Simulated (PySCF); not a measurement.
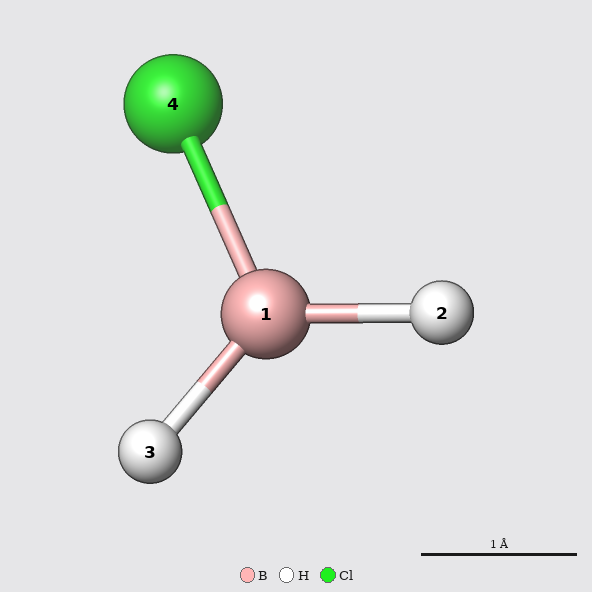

Orthographic view with a scale bar. The computed structure is the end point of a PBE0-D4/def2-TZVP optimisation. No frequency run is at hand to confirm it as a minimum.

Write Cartesian coordinates in Å in the frame of the picture: x to the right, y up, z towards the viewer, origin at the mean of the atomic positions.

```xyz
4
BClH2
B    0.05  -0.12   0.08
H    1.19  -0.11   0.42
H   -0.70  -1.01   0.31
Cl  -0.55   1.24  -0.81
```

Run time: the PBE0-D4/def2-TZVP relaxation behind this (4 atoms in its input) took 31 s of wall time on 4 threads of AMD EPYC. The host was shared with other jobs, which can slow a run.
